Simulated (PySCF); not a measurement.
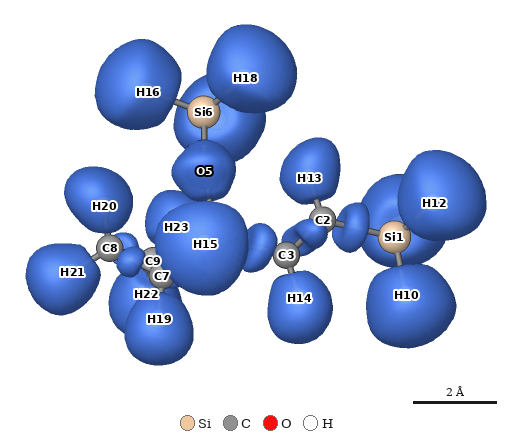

*C5H14OSi3. Isosurface of the electron localisation function at 0.8 (blue), seen across its widest extent. Core shells and regions of very low density are left out.*

Geometry: GFN2-xTB.

All numbers below come from PBE0/pcSseg-1, SCF density, gas phase, non-relativistic in PySCF.

```csv
atom,x (Å),y (Å),z (Å)
Si,3.9068,-0.1657,-0.5594
C,2.1177,0.3485,-0.2995
C,1.4350,0.2576,0.8401
Si,-0.3645,0.7734,1.0584
O,-0.9096,1.3975,-0.3395
Si,-1.2347,1.5005,-1.9189
C,-1.4211,-0.7241,1.5099
C,-2.8092,-0.8685,0.9514
C,-1.7258,-1.7770,0.4783
H,4.4662,-0.6794,0.6927
H,3.9641,-1.2070,-1.5911
H,4.6812,0.9958,-1.0081
H,1.5970,0.7562,-1.1611
H,1.9406,-0.1447,1.7107
H,-0.5426,1.8752,2.0075
H,-2.6692,1.7664,-2.0076
H,-0.8882,0.2359,-2.5714
H,-0.4226,2.6029,-2.4300
H,-1.2920,-1.0949,2.5204
H,-3.1597,-0.1066,0.2717
H,-3.5822,-1.2712,1.5898
H,-1.7448,-2.8121,0.7885
H,-1.3471,-1.6315,-0.5227
```

### Describe the localisation domains.

At this value the surface marks out four regions between bonded C–C atoms (shared pairs), three regions between bonded C–Si atoms (shared pairs), 14 regions around hydrogen nuclei and one region wrapped around O (its lone pairs, merged into a ring or cap). Along the contacts the grid gives the following. C–C (1.33 Å): the ELF peaks at about 0.90 between the atoms (a short, multiple covalent bond). Si–O (1.62 Å): the ELF peaks at about 0.85 between the atoms, as expected for a short, strongly polar bond.

Run time: the PBE0/pcSseg-1 NMR shielding run behind this (23 atoms in its input) needed 2.3 min (wall time) on one thread of Arm Neoverse N1, with a peak memory of 1.1 GiB. The host was shared with other jobs, which can slow a run.
